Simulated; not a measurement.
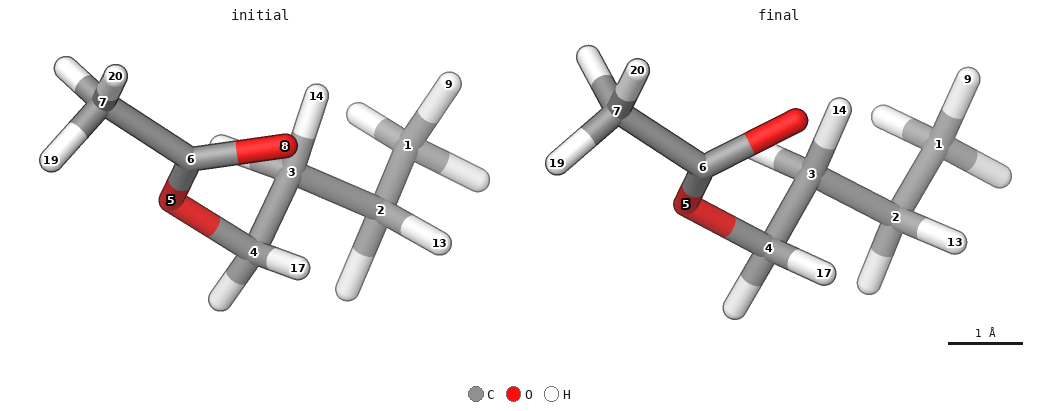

The structure of C$_{6}$H$_{12}$O$_{2}$ (multiplicity 3) before (left) and after (right) a relaxation, at one scale.

The picture is a stick view, seen from a free direction.

The calculation used UKS r2SCAN/6-31G.

Input
```yaml
crystal:
  periodic: [false, false, false]
  atoms:
    - {symbol: C, position_ang: [-1.353819, -1.459511, -2.557647]}
    - {symbol: C, position_ang: [-0.901644, -0.198735, -2.015478]}
    - {symbol: C, position_ang: [-0.136961, -0.299570, -0.584906]}
    - {symbol: C, position_ang: [0.558432, 0.973101, -0.259951]}
    - {symbol: O, position_ang: [1.243751, 0.553888, 0.963041]}
    - {symbol: C, position_ang: [0.572232, 0.875227, 2.131025]}
    - {symbol: C, position_ang: [1.306819, 0.329399, 3.332413]}
    - {symbol: O, position_ang: [-0.708684, 1.055775, 1.891862]}
    - {symbol: H, position_ang: [-2.280805, -1.649940, -1.830289]}
    - {symbol: H, position_ang: [-1.993715, -1.119588, -3.417152]}
    - {symbol: H, position_ang: [-0.767356, -2.261059, -2.584858]}
    - {symbol: H, position_ang: [0.005607, 0.217131, -2.877365]}
    - {symbol: H, position_ang: [-1.634882, 0.795576, -1.846164]}
    - {symbol: H, position_ang: [-0.869151, -0.882774, 0.056165]}
    - {symbol: H, position_ang: [0.735737, -1.099752, -0.561686]}
    - {symbol: H, position_ang: [1.303471, 1.088259, -0.856220]}
    - {symbol: H, position_ang: [-0.041977, 1.651633, -0.040749]}
    - {symbol: H, position_ang: [1.691379, -0.392240, 3.388879]}
    - {symbol: H, position_ang: [2.160263, 1.041626, 3.486112]}
    - {symbol: H, position_ang: [0.840309, 0.658161, 4.251134]}
basis:
  gaussian: {orbitals: 6-31G}
magnetization: {spin_polarized: true, initial_magnetization: 2}
hamiltonian: {xc: {name: r2SCAN}}
relax: {f_tol: 0.001, max_steps: 3}
output: {forces: true}
```

Command:
```bash
dft run in.yaml --threads 2 --pin off --events-out ev --progress --plain --max-ram 32768MiB --backend cpu
```

### Summarise the run.

The relaxation stopped without meeting its thresholds, so the last structure isn't shown to be converged. The input was poor on purpose: steps. The atom that moves furthest after the best rigid fit is O8 (0.37 Å). Largest moves by element: O 0.37 Å, H 0.25 Å, C 0.24 Å. Some distances before and after: C7–H18 0.820 → 1.120 Å, C2–H12 1.319 → 1.101 Å, C4–H17 0.932 → 1.094 Å, C2–H13 1.247 → 1.102 Å. Among the angles between lasting bonds that change: C4–C3–H14 128.2° → 108.6°, H19–C7–H20 91.1° → 108.7°, C1–C2–H13 124.2° → 108.5°. After 2 geometry steps the energy has fallen by 158.0 kcal/mol. Largest force component: 22 eV/Å at the start, 0.73 eV/Å at the end. The run took of the order of 50 core-seconds on a shared host.

Hardware: 2 threads of AMD EPYC 7R13. The machine was shared with other jobs. The program was a development build.
